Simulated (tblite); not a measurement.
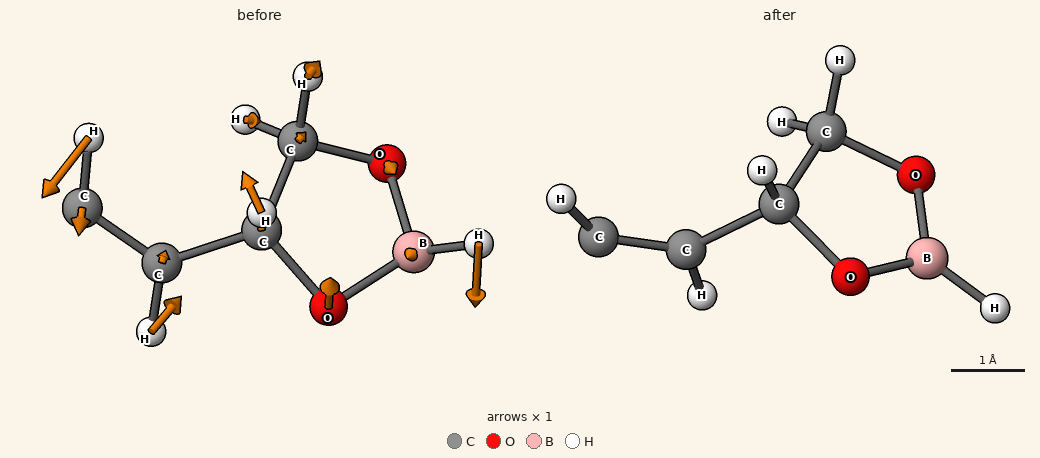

The structure of C4H6BO2 (multiplicity 2) before (left) and after (right) a relaxation, at one scale. The orange arrows give the displacements, at their true length.

The picture is a ball-and-stick view, seen face on.

Theory: GFN2-xTB geometry optimisation, gas phase in tblite 0.8.0. 

Question: What changed between the two?

Answer: After 94 geometry steps the energy has fallen by 40.7 kcal/mol. The atom that moves furthest after the best rigid fit is an H atom (1.13 Å). By element the largest moves are H 1.13 Å, O 0.69 Å, C 0.42 Å, B 0.22 Å. Near-neighbour distances that change, for instance: B–O 1.458 → 1.359 Å, C–C 1.349 → 1.287 Å, C–C 1.496 → 1.536 Å, C–H 1.094 → 1.065 Å. Among the angles between lasting bonds that change: C–C–H 121.0° → 139.2°, C–C–H 120.9° → 111.8°, C–O–B 100.4° → 108.7°. Groups turn about C–C by about 45°.

Run time: the GFN2-xTB geometry optimisation behind this (13 atoms in its input) needed 0.32 s on one thread of Intel Xeon 6975P-C, with a peak memory of 0.18 GiB. The host was shared with other jobs, which can slow a run.
